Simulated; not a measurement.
# Hf/MoSe2/Hf: predicting the conductance of a thicker barrier

**Method.** Plane waves with PAW datasets, PBE. Interfaces are relaxed in a short slab (with D3(BJ) where the barrier is layered), set between ideal electrode layers that go on as semi-infinite leads, and the zero-bias conductance G at 300 K comes from T(E) on a typed mesh. The error is the largest of the program's estimates from energy step, mesh, the leads' potential steps and neutrality; its separate bound for narrow resonances between the energies solved isn't counted and can be far larger. The lower electrode is Hf (hcp 0001), the upper Hf (hcp 0001) and the barrier MoSe2 (3R layers), on a net of side 3.3 Å; d is the distance between the electrodes' last planes.

Runs in hand:

| planes in the barrier | d (Å) | G (S/m²) | error (%) | lead step (meV) |
| --- | --- | --- | --- | --- |
| 6 | 14.00 | 1.31e13 | 38 | 28 |
| 9 | 20.28 | 2.28e11 | 43 | 28 |

Task: A further run has 12 planes, d = 26.55 Å. Fit G ∝ exp(−βd) to the rows shown and predict its conductance.

A: Through two points, β = ln(1.31e13 / 2.28e11) / (20.28 − 14.00) = 4.05 / 6.28 = 0.644 Å⁻¹. From the last point shown, G = 2.28e11 × exp(−0.644 × 6.27) = 4.01e9 S/m².

**The withheld run.** The run gave 4.50e9 S/m², with an error estimate of 44 % and a lead step of 28 meV. The prediction is 0.892 times that, too low by 11 %. That lies within the runs' own error estimates, carried through the fit.

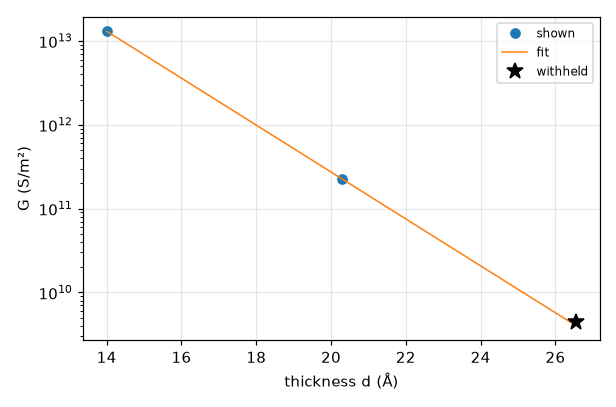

Fit and withheld run.

Caveats: The interfaces are ideal, one cell wide, strained to a common net and relaxed from one registry with their symmetry kept. PBE's gaps are too small, so true decay constants are likely larger where the Fermi level lies deep in a gap. No spin-orbit coupling, phonons, disorder or image charges enter. The rows shown are chosen by tests on error estimates (under 100 to 120 %), lead steps (under 150 meV, though the program warns over 25), intact interfaces and, for fits, a steady trend in the rows shown; the data set holds 414 series of this kind, and not all pass.

Measured cost of this study's runs, whether or not they are used above (cutoff 420 eV), all on 4 threads of Arm Neoverse V2, shared host:

| run | level | formula | atoms | k-mesh | wall time |
| --- | --- | --- | --- | --- | --- |
| cell relaxation | PBE+D3(BJ) | Hf | 2 | 12×12×6 | 4.4 s |
| relaxation of atoms | PBE+D3(BJ) | Hf4MoSe2 | 14 | 8×8×1 | 3.1 min |
| SCF and transmission | PBE | Hf11MoSe2 | 28 | 12×12×1 | 9.5 min |
| SCF and transmission | PBE | Hf22Mo3Se6 | 31 | 12×12×1 | 11 min |
| SCF and transmission | PBE | Hf11Mo2Se4 | 34 | 12×12×1 | 14 min |
